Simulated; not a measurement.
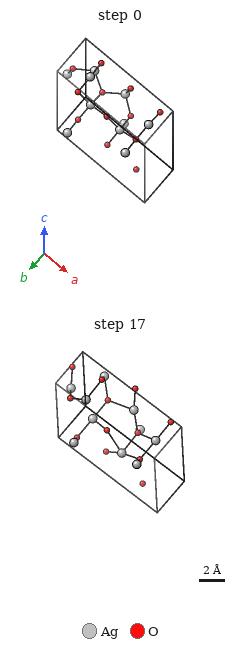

The structure of crystalline Ag2O3 (built on the Al2S3-9 type type) before (top) and after (bottom) a relaxation, at one scale.

Style: ball-and-stick. Shown: the conventional cell (2 times the calculation's cell), from a free direction. Lengths and directions refer to the drawn axes.

These are results of DFT, PBEsol, plane waves, PAW, not measurements. Settings: plane-wave cutoff 420 eV; k-point mesh 6 × 6 × 4; occupations fermi dirac; smearing width 0.03 eV; no spin polarisation; cell and atoms relaxed; force threshold 0.01 eV/Å; at most 120 steps.

> Summarise the run.

The run was cut off at its time limit before the relaxation converged, so the last structure is only a point on the way. The largest moves relative to the cell, 1.17 Å, are those of O atoms. Largest moves by element: O 1.17 Å, Ag 1.06 Å. The volume changes by −4.2 %, with a 9.347 → 10.213 Å (+9.3 %), b 5.365 → 5.126 Å (−4.5 %), c 5.834 → 5.324 Å (−8.7 %), β 121.4° → 121.0°. Among the contacts that change: Ag–O 4.399 → 2.029 Å, Ag–O 3.742 → 2.134 Å, Ag–O 3.774 → 2.350 Å, Ag–O 1.808 → 2.749 Å. New bonds form, among them: Ag–O (3.74 → 2.13 Å), Ag–O (3.77 → 2.35 Å), Ag–O (4.40 → 2.03 Å). Bonds break, among them: Ag–O (1.81 → 2.75 Å). Bond angles that change, for instance: O–Ag–O 104.0° → 170.2°, O–Ag–O 111.0° → 166.1°, O–Ag–O 109.1° → 75.4°. The space group stays Cc (No. 9). Over 16 accepted moves (17 points after the start) the energy falls by 930 meV per atom. The largest force component goes from 3.1 to 0.32 eV/Å. Pressure: 48.30 GPa at the start and 0.66 GPa at the end. The line search rejected the trial step at point 11 of the run.

The PBEsol relaxation behind this (10 atoms in its input) was stopped at its time limit after 5.7 min of wall time on 4 threads of Intel Xeon at 2.5 GHz (Skylake/Cascade Lake), with a peak memory of 0.68 GiB. Command: `dft run input.yaml --threads 4 --pin off --max-ram 4608MiB --backend cpu --events-out ev --progress --plain --runs-dir out`. The host was shared, so the time is rough. The program was a development build.
